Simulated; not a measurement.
**B on Nb(110): change of the work function**

Aim: the work function of Nb(110) at several coverages of B (longbridge site), and the dipole that each adsorbate carries.

Method: plane-wave DFT, PBE, built-in PAW, in the first sound run; inputs show where later runs differ.

### 1. The starting structure

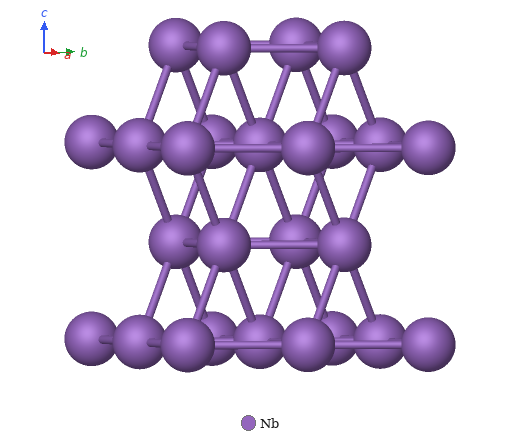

The cell as given, from the side, with the c axis up (niobium purple). 2×2×1 cells are drawn. Some periodic images of atoms are drawn too.

The cell holds 4 atoms: 4 Nb. Its edges and angles: a = 2.858 Å, b = 2.858 Å, c = 25.000 Å, α = 90.0°, β = 90.0°, γ = 70.5°. Vacuum lies along c.

As a file:

```cif
data_structure
_symmetry_space_group_name_H-M 'P 1'
_symmetry_Int_Tables_number 1
_cell_length_a 2.8579
_cell_length_b 2.8579
_cell_length_c 25.0004
_cell_angle_alpha 90.000
_cell_angle_beta 90.000
_cell_angle_gamma 70.529
_cell_volume 192.51
loop_
_atom_site_label
_atom_site_type_symbol
_atom_site_fract_x
_atom_site_fract_y
_atom_site_fract_z
_atom_site_occupancy
Nb1 Nb 0.00000 0.00000 0.35999 1
Nb2 Nb 0.50000 0.50000 0.45333 1
Nb3 Nb 0.00000 0.00000 0.54667 1
Nb4 Nb 0.50000 0.50000 0.64001 1
```

### 2. The clean slab

The bare slab comes first, as the zero from which every change is counted. The two lowest layers are held at bulk places and the upper ones relax. The dipole correction removes the false field that a one-sided slab makes across the periodic vacuum, so each face gets a flat vacuum level of its own.

input.yaml reads:

```yaml
crystal:
  lattice:
    - [2.3334523779, -1.65, 0.0]
    - [2.3334523779, 1.65, 0.0]
    - [0.0, 0.0, 25.0003571337]
  atoms:
    - { symbol: Nb, position: [0.0, 0.0, 0.3599948573] }
    - { symbol: Nb, position: [0.5, 0.5, 0.4533316191] }
    - { symbol: Nb, position: [0.0, 0.0, 0.5466683809] }
    - { symbol: Nb, position: [0.5, 0.5, 0.6400051427] }
kpoints:
  mp_grid: { grid: [11, 11, 1] }
hamiltonian:
  xc: pbe
scf:
  occupations: { method: fermi_dirac, width: 0.1 }
  convergence: { dr2_threshold: 1.0e-08 }
efield:
  axis: 3
  dipole_correction: true
  ramp_position: 0.97
  ramp_width: 0.06
relax:
  f_tol: 0.02
  max_steps: 60
  constraints: [{ sites: [0, 1] }]
output:
  write_potential: true
  write_density: true
  volumetric_format: npy
```

Launch:

```bash
$ dft run input.yaml --threads 4 --pin off --max-ram 6144MiB --backend cpu --events-out ev --progress --plain --runs-dir out
```

Numbers of over 12 decimals in the logs are rounded to 6 here.

What it wrote:

```text
Engine: dft, x86_64-unknown-linux-gnu
Pseudopotentials: kind: paw
Pseudopotential: Nb, paw, valence charge 13, recommended cutoff 420 eV (normal), Nb.paw
Functional definition: PBE
  parameter kappa = 0.804
  parameter beta = 0.066725
  exchange = pbe_x(kappa = kappa, mu = beta*pi^2/3)
  correlation = pbe_c(beta = beta)
Crystal: 4 atoms, lattice volume = 192.513 Å³
Basis set: ecut = 420 eV, 3769 PW (Γ), exchange–correlation on 40×40×360 points (8 copies of the dense FFT grid, shifted against one another)
Bands: 32, of which v1, the nominal top of the filled ones, is band 26 counted from 1 (25 counted from 0)
Symmetry: 4 space group operations
k-points: 36 of 121
Non-local potential: Nb, projectors of the file, l = 0: 3, l = 1: 2, l = 2: 2, l = 3: 1
PAW form: soft (Blöchl's): semilocal exchange-correlation on the pseudo side does not see the compensation charge
PAW one-centre angular grid: Nb, 590 points (default); XC on 64 Gauss nodes
Initial density: superposition of atomic densities (neutral atoms: chi_scale 0, normalization atom), corrected by the library's trained network
Initial wavefunctions: pseudopotential atomic-orbital guess
Functional: x = pbe(κ = 0.804, μ = 0.219515), c = pbe(β = 0.066725)
SCF iter   1: F=—  HF=-18207.305123 eV  |F-HF|=—  |Δ(HF+E_count)|=         —  Δρ=9.53e-3  dr2=3.20e0  ethr=1.77e-3  p=0.000 e·Å  D=1.20e-13 V/Å  ΔV_dip=-0.00 eV  dr2_dipole=2.46e-7  V_vac-E_F(+/−)=4.88/4.88 eV  ⟨swp⟩=7.8  Hψ=5511  notcnv=0
efield: sawtooth ramp at fractional position 0.9700 (set: `efield.ramp_position`, or a place that a band, a saddle search or an elastic batch's reference lends), width 0.0600; the density the first Hamiltonian is built on has a dipole p = 0.000 e·Å; the dipole correction subtracts the counter field D = 1.20e-13 V/Å, which shifts the + side's vacuum level by -0.00 eV against the − side's; the planar-averaged density in the ramp window peaks in size at 3.8e-6 e/Å³
preconditioner: auto → LDOS  [metal: Δε(μ)=0.027 eV  Ē_g=3.353 eV  σ=0.100 eV  W_gap=0.07  n_scr=16 (ndim 8)  ℏωp=12.0 eV  f_vac=0.550  D(μ)=5.55/eV (n_scr^D=18)  β→1.0]
SCF iter   2: F=—  HF=-18207.205435 eV  |F-HF|=—  |Δ(HF+E_count)|=   9.97e-2  Δρ=2.37e-3  dr2=4.31e-2  ethr=1.77e-3  p=0.000 e·Å  D=4.34e-5 V/Å  ΔV_dip=-0.00 eV  dr2_dipole=4.29e-7  V_vac-E_F(+/−)=4.52/4.53 eV  ⟨swp⟩=1.9  Hψ=1509  notcnv=0
SCF iter   3: F=—  HF=-18207.205953 eV  |F-HF|=—  |Δ(HF+E_count)|=   5.18e-4  Δρ=7.17e-4  dr2=6.64e-3  ethr=8.29e-5  p=0.000 e·Å  D=6.08e-6 V/Å  ΔV_dip=-0.00 eV  dr2_dipole=3.42e-9  V_vac-E_F(+/−)=4.55/4.55 eV  ⟨swp⟩=2.5  Hψ=1665  notcnv=0
SCF iter   4: F=—  HF=-18207.205758 eV  |F-HF|=—  |Δ(HF+E_count)|=   1.96e-4  Δρ=1.83e-4  dr2=1.15e-4  ethr=1.28e-5  p=0.000 e·Å  D=4.83e-6 V/Å  ΔV_dip=-0.00 eV  dr2_dipole=6.56e-11  V_vac-E_F(+/−)=4.53/4.53 eV  ⟨swp⟩=2.1  Hψ=1514  notcnv=0
SCF iter   5: F=—  HF=-18207.205760 eV  |F-HF|=—  |Δ(HF+E_count)|=   2.12e-6  Δρ=4.39e-5  dr2=4.87e-6  ethr=2.20e-7  p=0.000 e·Å  D=1.77e-6 V/Å  ΔV_dip=-0.00 eV  dr2_dipole=1.41e-10  V_vac-E_F(+/−)=4.53/4.53 eV  ⟨swp⟩=2.9  Hψ=2026  notcnv=0
SCF iter   6: F=—  HF=-18207.205616 eV  |F-HF|=—  |Δ(HF+E_count)|=   1.44e-4  Δρ=1.62e-5  dr2=5.65e-7  ethr=9.37e-9  p=0.000 e·Å  D=9.61e-7 V/Å  ΔV_dip=-0.00 eV  dr2_dipole=1.33e-13  V_vac-E_F(+/−)=4.53/4.53 eV  ⟨swp⟩=2.6  Hψ=2134  notcnv=0
SCF iter   7: F=—  HF=-18207.205616 eV  |F-HF|=—  |Δ(HF+E_count)|=   3.90e-7  Δρ=5.69e-6  dr2=1.97e-7  ethr=1.09e-9  p=0.000 e·Å  D=3.12e-7 V/Å  ΔV_dip=-0.00 eV  dr2_dipole=5.25e-12  V_vac-E_F(+/−)=4.53/4.53 eV  ⟨swp⟩=2.5  Hψ=2112  notcnv=0
SCF iter   8: F=-18207.205616 eV  HF=-18207.205616 eV  |F-HF|=1.47e-8  |Δ(HF+E_count)|=   3.00e-8  Δρ=1.50e-6  dr2=6.77e-9  ethr=1.92e-11  p=0.000 e·Å  D=1.63e-7 V/Å  ΔV_dip=-0.00 eV  dr2_dipole=3.98e-13  V_vac-E_F(+/−)=4.53/4.53 eV  ⟨swp⟩=8.8  Hψ=9051  notcnv=0
SCF 1 converged in 8 iterations: F = -18207.205616 eV  dr2 = 6.77e-9
  greatest PAW one-centre occupation: 0.998 electrons in one spin orbital (limit 2), on the Nb atom at site 2 (counted from 0), in its partial waves of l = 0
relax step   1: F+E_penalty+E_count = -18207.20561635 eV  Δ(F+E_penalty+E_count) = +0.000e0 eV  max|allowed force component| = 4.320e-1 eV/Å  Δτ_max = 0.0000 Å  (8 SCF iters, accepted)
Initial density: handed on by an earlier stage of this run
Initial wavefunctions: those handed on with the density
iter 1 solved again at ethr=1.01e-3 eV; its pass at ethr=3.10e-3 eV (dr2=5.26e-1 eV) is discarded
SCF iter   1: F=—  HF=-18207.243012 eV  |F-HF|=—  |Δ(HF+E_count)|=         —  Δρ=7.87e-3  dr2=6.10e-1  ethr=1.01e-3  p=0.000 e·Å  D=4.72e-7 V/Å  ΔV_dip=-0.00 eV  dr2_dipole=3.47e-2  V_vac-E_F(+/−)=4.55/4.55 eV  ⟨swp⟩=1.3  Hψ=4218  notcnv=0
efield: sawtooth ramp at fractional position 0.9700 (set: `efield.ramp_position`, or a place that a band, a saddle search or an elastic batch's reference lends), width 0.0600; the density the first Hamiltonian is built on has a dipole p = 0.000 e·Å; the dipole correction subtracts the counter field D = 4.72e-7 V/Å, which shifts the + side's vacuum level by -0.00 eV against the − side's; the planar-averaged density in the ramp window peaks in size at 1.8e-6 e/Å³
preconditioner: auto → LDOS  [metal: Δε(μ)=0.025 eV  Ē_g=3.380 eV  σ=0.100 eV  W_gap=0.06  n_scr=16 (ndim 8)  ℏωp=12.0 eV  f_vac=0.554  D(μ)=5.05/eV (n_scr^D=16)  β→1.0]
SCF iter   2: F=—  HF=-18207.211276 eV  |F-HF|=—  |Δ(HF+E_count)|=   3.17e-2  Δρ=3.77e-3  dr2=9.41e-2  ethr=1.01e-3  p=0.009 e·Å  D=8.23e-3 V/Å  ΔV_dip=-0.21 eV  dr2_dipole=4.48e-3  V_vac-E_F(+/−)=4.33/4.54 eV  ⟨swp⟩=2.9  Hψ=1780  notcnv=0
SCF iter   3: F=—  HF=-18207.203974 eV  |F-HF|=—  |Δ(HF+E_count)|=   7.30e-3  Δρ=1.72e-3  dr2=2.63e-2  ethr=1.81e-4  p=0.003 e·Å  D=3.26e-3 V/Å  ΔV_dip=-0.08 eV  dr2_dipole=1.81e-6  V_vac-E_F(+/−)=4.46/4.54 eV  ⟨swp⟩=3.1  Hψ=2260  notcnv=0
SCF iter   4: F=—  HF=-18207.200350 eV  |F-HF|=—  |Δ(HF+E_count)|=   3.62e-3  Δρ=4.64e-4  dr2=2.02e-3  ethr=5.06e-5  p=0.004 e·Å  D=4.06e-3 V/Å  ΔV_dip=-0.10 eV  dr2_dipole=2.57e-5  V_vac-E_F(+/−)=4.44/4.54 eV  ⟨swp⟩=2.1  Hψ=1587  notcnv=0
SCF iter   5: F=—  HF=-18207.200203 eV  |F-HF|=—  |Δ(HF+E_count)|=   1.47e-4  Δρ=9.45e-5  dr2=5.42e-5  ethr=3.88e-6  p=0.005 e·Å  D=4.40e-3 V/Å  ΔV_dip=-0.11 eV  dr2_dipole=9.87e-7  V_vac-E_F(+/−)=4.43/4.54 eV  ⟨swp⟩=2.1  Hψ=1535  notcnv=0
SCF iter   6: F=—  HF=-18207.200210 eV  |F-HF|=—  |Δ(HF+E_count)|=   7.12e-6  Δρ=2.58e-5  dr2=4.52e-6  ethr=1.04e-7  p=0.005 e·Å  D=4.34e-3 V/Å  ΔV_dip=-0.11 eV  dr2_dipole=1.53e-6  V_vac-E_F(+/−)=4.43/4.53 eV  ⟨swp⟩=2.5  Hψ=1805  notcnv=0
[...]
SCF iter   2: F=—  HF=-18207.226470 eV  |F-HF|=—  |Δ(HF+E_count)|=   1.03e-2  Δρ=1.83e-3  dr2=2.03e-2  ethr=3.38e-4  p=-0.000 e·Å  D=-1.77e-4 V/Å  ΔV_dip=0.00 eV  dr2_dipole=3.52e-3  V_vac-E_F(+/−)=4.53/4.53 eV  ⟨swp⟩=2.1  Hψ=1701  notcnv=0
SCF iter   3: F=—  HF=-18207.225715 eV  |F-HF|=—  |Δ(HF+E_count)|=   7.55e-4  Δρ=9.16e-4  dr2=7.50e-3  ethr=3.91e-5  p=0.003 e·Å  D=2.41e-3 V/Å  ΔV_dip=-0.06 eV  dr2_dipole=6.14e-5  V_vac-E_F(+/−)=4.47/4.53 eV  ⟨swp⟩=3.2  Hψ=2217  notcnv=0
SCF iter   4: F=—  HF=-18207.224714 eV  |F-HF|=—  |Δ(HF+E_count)|=   1.00e-3  Δρ=3.13e-4  dr2=8.81e-4  ethr=1.44e-5  p=0.002 e·Å  D=2.02e-3 V/Å  ΔV_dip=-0.05 eV  dr2_dipole=1.89e-5  V_vac-E_F(+/−)=4.48/4.53 eV  ⟨swp⟩=2.1  Hψ=1544  notcnv=0
SCF iter   5: F=—  HF=-18207.224608 eV  |F-HF|=—  |Δ(HF+E_count)|=   1.05e-4  Δρ=8.07e-5  dr2=5.57e-5  ethr=1.69e-6  p=0.002 e·Å  D=1.75e-3 V/Å  ΔV_dip=-0.04 eV  dr2_dipole=4.86e-7  V_vac-E_F(+/−)=4.49/4.53 eV  ⟨swp⟩=2.3  Hψ=1579  notcnv=0
SCF iter   6: F=—  HF=-18207.224605 eV  |F-HF|=—  |Δ(HF+E_count)|=   2.98e-6  Δρ=1.70e-5  dr2=2.18e-6  ethr=1.07e-7  p=0.002 e·Å  D=1.74e-3 V/Å  ΔV_dip=-0.04 eV  dr2_dipole=4.27e-7  V_vac-E_F(+/−)=4.49/4.53 eV  ⟨swp⟩=2.2  Hψ=1677  notcnv=0
SCF iter   7: F=—  HF=-18207.224457 eV  |F-HF|=—  |Δ(HF+E_count)|=   1.48e-4  Δρ=4.37e-6  dr2=4.12e-8  ethr=4.20e-9  p=0.002 e·Å  D=1.73e-3 V/Å  ΔV_dip=-0.04 eV  dr2_dipole=3.00e-10  V_vac-E_F(+/−)=4.49/4.53 eV  ⟨swp⟩=2.4  Hψ=1943  notcnv=0
SCF iter   8: F=-18207.224457 eV  HF=-18207.224457 eV  |F-HF|=9.62e-9  |Δ(HF+E_count)|=   5.98e-8  Δρ=1.29e-6  dr2=3.01e-9  ethr=1.92e-11  p=0.002 e·Å  D=1.73e-3 V/Å  ΔV_dip=-0.04 eV  dr2_dipole=7.38e-13  V_vac-E_F(+/−)=4.49/4.53 eV  ⟨swp⟩=10.1  Hψ=8471  notcnv=0
SCF 3 converged in 8 iterations: F = -18207.224457 eV  dr2 = 3.01e-9
relax step   3: F+E_penalty+E_count = -18207.22445713 eV  Δ(F+E_penalty+E_count) = -1.884e-2 eV  max|allowed force component| = 2.341e-2 eV/Å  Δτ_max = 0.0571 Å  (8 SCF iters, accepted)
SCF iter   1: F=—  HF=-18207.224863 eV  |F-HF|=—  |Δ(HF+E_count)|=         —  Δρ=6.46e-4  dr2=5.72e-3  ethr=7.82e-5  p=0.002 e·Å  D=1.73e-3 V/Å  ΔV_dip=-0.04 eV  dr2_dipole=5.83e-4  V_vac-E_F(+/−)=4.49/4.53 eV  ⟨swp⟩=1.8  Hψ=1867  notcnv=0
efield: sawtooth ramp at fractional position 0.9700 (set: `efield.ramp_position`, or a place that a band, a saddle search or an elastic batch's reference lends), width 0.0600; the density the first Hamiltonian is built on has a dipole p = 0.002 e·Å; the dipole correction subtracts the counter field D = 1.73e-3 V/Å, which shifts the + side's vacuum level by -0.04 eV against the − side's; the planar-averaged density in the ramp window peaks in size at 8.6e-7 e/Å³
preconditioner: auto → LDOS  [metal: Δε(μ)=0.006 eV  Ē_g=3.328 eV  σ=0.100 eV  W_gap=0.01  n_scr=16 (ndim 8)  ℏωp=12.0 eV  f_vac=0.551  D(μ)=5.25/eV (n_scr^D=16)  β→1.0]
SCF iter   2: F=—  HF=-18207.224660 eV  |F-HF|=—  |Δ(HF+E_count)|=   2.04e-4  Δρ=1.62e-4  dr2=1.58e-4  ethr=1.10e-5  p=0.002 e·Å  D=2.09e-3 V/Å  ΔV_dip=-0.05 eV  dr2_dipole=6.48e-6  V_vac-E_F(+/−)=4.48/4.53 eV  ⟨swp⟩=1.1  Hψ=1442  notcnv=0
SCF iter   3: F=—  HF=-18207.224664 eV  |F-HF|=—  |Δ(HF+E_count)|=   4.48e-6  Δρ=8.67e-5  dr2=6.36e-5  ethr=3.05e-7  p=0.002 e·Å  D=1.85e-3 V/Å  ΔV_dip=-0.05 eV  dr2_dipole=6.17e-6  V_vac-E_F(+/−)=4.49/4.53 eV  ⟨swp⟩=3.5  Hψ=2378  notcnv=0
SCF iter   4: F=—  HF=-18207.224660 eV  |F-HF|=—  |Δ(HF+E_count)|=   4.41e-6  Δρ=1.98e-5  dr2=1.95e-6  ethr=1.22e-7  p=0.002 e·Å  D=1.91e-3 V/Å  ΔV_dip=-0.05 eV  dr2_dipole=6.76e-8  V_vac-E_F(+/−)=4.48/4.53 eV  ⟨swp⟩=2.1  Hψ=1571  notcnv=0
SCF iter   5: F=—  HF=-18207.224507 eV  |F-HF|=—  |Δ(HF+E_count)|=   1.52e-4  Δρ=5.15e-6  dr2=1.68e-7  ethr=3.76e-9  p=0.002 e·Å  D=1.90e-3 V/Å  ΔV_dip=-0.05 eV  dr2_dipole=2.14e-8  V_vac-E_F(+/−)=4.48/4.53 eV  ⟨swp⟩=2.3  Hψ=1863  notcnv=0
SCF iter   6: F=—  HF=-18207.224508 eV  |F-HF|=—  |Δ(HF+E_count)|=   6.32e-8  Δρ=1.87e-6  dr2=1.28e-8  ethr=3.23e-10  p=0.002 e·Å  D=1.89e-3 V/Å  ΔV_dip=-0.05 eV  dr2_dipole=2.73e-11  V_vac-E_F(+/−)=4.48/4.53 eV  ⟨swp⟩=2.4  Hψ=1817  notcnv=0
SCF iter   7: F=-18207.224508 eV  HF=-18207.224508 eV  |F-HF|=1.75e-9  |Δ(HF+E_count)|=   1.13e-8  Δρ=6.46e-7  dr2=1.63e-9  ethr=1.92e-11  p=0.002 e·Å  D=1.89e-3 V/Å  ΔV_dip=-0.05 eV  dr2_dipole=2.62e-10  V_vac-E_F(+/−)=4.48/4.53 eV  ⟨swp⟩=9.9  Hψ=7945  notcnv=0
SCF 4 converged in 7 iterations: F = -18207.224508 eV  dr2 = 1.63e-9
relax step   4: F+E_penalty+E_count = -18207.22450756 eV  Δ(F+E_penalty+E_count) = -5.043e-5 eV  max|allowed force component| = 6.365e-3 eV/Å  Δτ_max = 0.0102 Å  (7 SCF iters, accepted)
NSCF: frozen V_eff on 36 k-points
the band table was solved once a step of the walk had ended and its energy, with any forces and stress, was formed, with the checks that follow a solve (5507 applications of the Hamiltonian). They found nothing against the state; the energy, forces and stress were not computed again (output.eigenvalues in the input reference)
WARN: The output density's exchange-correlation potential varies sharply where the density is thin. Do not read a vacuum level from v_tot or v_xc, or from such a field of the output density. On a cell that repeats whose density bears no net charge and no dipole along the vacuum's axis use v_es (v_loc + v_h of the components); under efield.dipole_correction with no amplitude use v_es + v_field, which holds any externa [...]
SCF converged after 7 iterations
Free energy (F): -18207.224508 eV
Harris-Foulkes:  -18207.224508 eV  (|F-HF|=1.75e-9)
Internal energy: -18207.049825 eV  (E = F + TS)
E sigma→0 (E₀):  -18207.137166 eV
Entropy (-TS):   -0.174683 eV (-43.671 meV/atom)
Fermi energy:    4.002784 eV
Dipole field:    D = 0.001865 V/Å  (p = 0.001984 e·Å, saw-weighted, corrected)
Work function:   Φ+ = 4.4851 eV   Φ− = 4.5317 eV
Levels:          The Fermi level and band energies are counted from a zero that moves with the ramp; work functions are not
--- Per-component energies (eV) ---
  E_band       = -991.022646
  E_kinetic    = 1575.243253
  E_local      = -56409.947792  (includes V_loc(G=0)·N_el)
  E_nonlocal   = 481.652767
  E_hartree    = 27320.614951
  E_xc         = -699.426023
  E_vxc        = -848.092032  (∫ρ·V_xc dr)
  E_paw        = -12294.015018  (= ΣΔE_a)
  E_vpaw       = -431.108752  (= ΣTr[D̂ρ^β])
  E_aug_tail   = 0.000027  (compensation charges beyond the density's cutoff)
  E_efield     = 0.000002  (sawtooth field / dipole correction)
  E_vefield    = 0.000924  (∫n·V_field dr)
  E_ewald      = 21818.828008
  E_smearing   = -0.174683  (= −TS)
  E_closure    = 0.000000  (closes the sum)
  Σ components = -18207.224508   (vs F -18207.224508, Δ=0.00e0)
--- Forces (eV/Å), atoms counted from 1 ---
  atom   1  Nb     0.00000000     0.00000000     0.37911251
  atom   2  Nb     0.00000000     0.00000000    -0.38987357
  atom   3  Nb     0.00000000     0.00000000     0.00439640
  atom   4  Nb     0.00000000     0.00000000     0.00636464
  max |Σ_I F_I| component: 2.35e-8 eV/Å
--- Band table (eV; the first three rows and the last of 36) ---
  k-point 0: bands = [... 22 lower, 3.4633, 3.5103, 3.6844, 4.0713, 4.1754, 4.6362, 4.6630, 5.7048, ... 2 higher]
  k-point 1: bands = [... 22 lower, 3.3794, 3.4679, 3.6416, 3.9903, 4.2794, 4.3705, 4.7471, 5.2229, ... 2 higher]
  k-point 2: bands = [... 22 lower, 3.1658, 3.3250, 3.5708, 3.6814, 3.8095, 4.3389, 4.9238, 5.1158, ... 2 higher]
  k-point 35: bands = [... 22 lower, 2.5917, 3.3361, 3.6353, 5.2136, 5.4972, 6.3287, 6.4209, 6.6436, ... 2 higher]
--- Relaxed structure (4 steps of the walk, 3 accepted, 0 SCFs on fresh bases) ---
  F+E_penalty+E_count = -18207.22450756 eV   max|allowed force component| = 6.365e-3 eV/Å
  atoms:
    - { symbol: Nb, position: [0.0, 0.0, 0.359995] }
    - { symbol: Nb, position: [0.5, 0.5, 0.4533316191] }
    - { symbol: Nb, position: [0.0, 0.0, 0.547843] }
    - { symbol: Nb, position: [0.5, 0.5, 0.637312] }
```

It took 24 s on 4 threads of AMD EPYC 7R43, shared host; peak memory 0.58 GiB; 91 s of CPU time.

The steps of the relaxation:

| step | energy less that of the first step (eV) | largest force component (eV/Å) |
| --- | --- | --- |
| 1 | 0.0000 | 0.4320 |
| 2 | 0.0056 | 0.6145 |
| 3 | -0.0188 | 0.0234 |
| 4 | -0.0189 | 0.0064 |

Relaxation step 2 was tried and not accepted.

The run keeps the 4 symmetry operations that it works with, so distortions that break them were not tested.

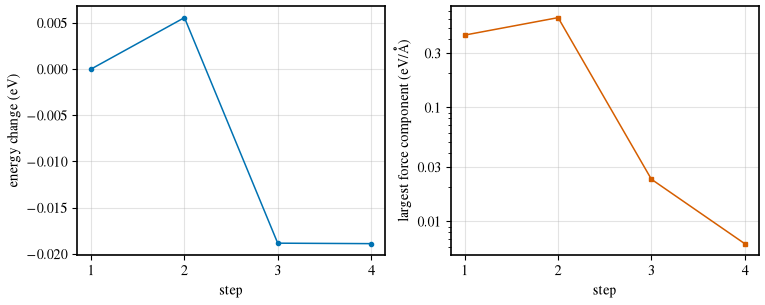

Energy and largest force along the relaxation.

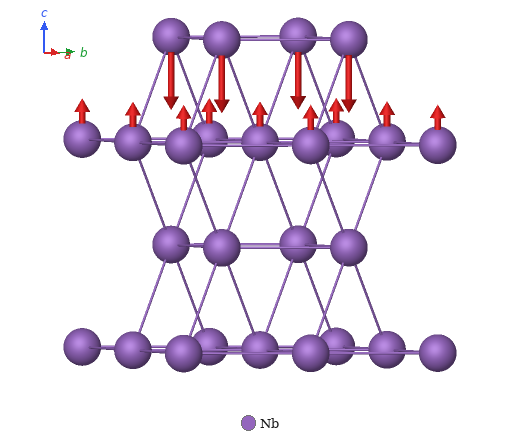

Displacements in the relaxation, exaggerated; the longest in the cell stands for 0.07 Å. 2×2×1 cells are drawn. Some periodic images of atoms are drawn too.

The atoms that moved most (Å):

| atom | dx | dy | dz | length |
| --- | --- | --- | --- | --- |
| Nb4 | 0.000 | 0.000 | -0.067 | 0.067 |
| Nb3 | 0.000 | 0.000 | 0.029 | 0.029 |

Final coordinates:

```cif
data_structure
_symmetry_space_group_name_H-M 'P 1'
_symmetry_Int_Tables_number 1
_cell_length_a 2.8579
_cell_length_b 2.8579
_cell_length_c 25.0004
_cell_angle_alpha 90.000
_cell_angle_beta 90.000
_cell_angle_gamma 70.529
_cell_volume 192.51
loop_
_atom_site_label
_atom_site_type_symbol
_atom_site_fract_x
_atom_site_fract_y
_atom_site_fract_z
_atom_site_occupancy
Nb1 Nb 0.00000 0.00000 0.35999 1
Nb2 Nb 0.50000 0.50000 0.45333 1
Nb3 Nb 0.00000 0.00000 0.54784 1
Nb4 Nb 0.50000 0.50000 0.63731 1
```

This step gave:

| Item | Value |
| --- | --- |
| energy at zero smearing | -18207.1372 eV |
| work function, upper face | 4.485 eV |
| work function, lower face | 4.532 eV |
| dipole along the normal | 0.001984 e·Å |
| step between the vacuum levels | -0.04661 eV |

Running mean over 2.333 Å of the planar mean; the ramp of the sawtooth is left out. Table of electron's electrostatic potential energy less the Fermi level by z:

| z (Å) | electron's electrostatic potential energy less the Fermi level (eV) |
| --- | --- |
| 4 | 4.53 |
| 6 | 4.34 |
| 8 | -5.86 |
| 10 | -10.9 |
| 12 | -10.8 |
| 14 | -11.2 |
| 16 | -11.1 |
| 18 | 2.99 |
| 20 | 4.47 |

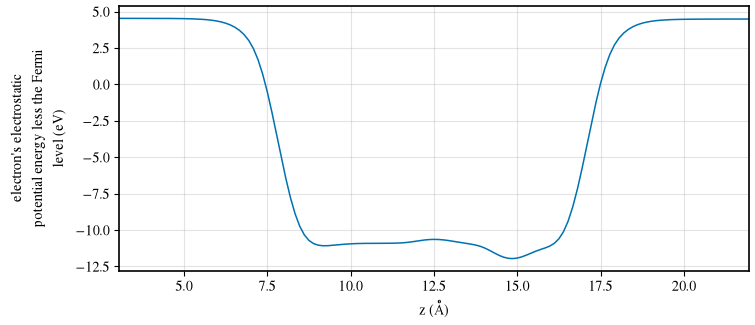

Electron's electrostatic potential energy less the Fermi level against z.

The relaxation took 4 steps and lowered the energy by 0.019 eV; the largest force on the free atoms ends at 0.0064 eV/Å.

The work function of the upper face is 4.49 eV.

[end of part 1 of 5]

[Logs are printed without paths, hosts, clocks, repeated set-up lines and the standing remarks that a program may print on its own settings, such as how far it seeks lower states.]

[Hosts, paths, dates, database ids (printed as entryN), source tags and the programs' standing remarks are cut or masked in the printed files.]

[Maps of the electrostatic potential energy from the program leave out the sawtooth potential of an applied field or a dipole correction, so their vacuum need not be flat; planar profiles and work functions include it.]
